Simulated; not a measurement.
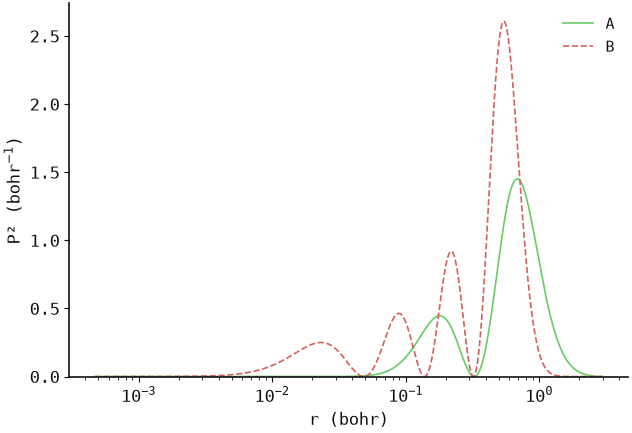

The neutral bohrium atom in the configuration [Rn] 5f14 6d5 7s2. It sits in a hard spherical wall of radius 3 bohr. Level of theory: scalar-relativistic Kohn-Sham, r2SCAN, spin-unpolarised, spherical densities, finite nucleus. Computed with the in-house radial solver.

The plot shows the radial probability densities P² of 5p and 5f.

Question: Which curve belongs to which orbital?

Answer: A is 5f; B is 5p. 5p: outer maximum at 0.544 bohr, ⟨r⟩ = 0.571 bohr, 3 nodes, eigenvalue −375.6 eV; 5f: outer maximum at 0.686 bohr, ⟨r⟩ = 0.839 bohr, 1 node, eigenvalue −16.3 eV.

Run time: the run behind this took 0.16 s of wall time on one thread of Intel Xeon Platinum 8375C. The host was shared with other jobs.
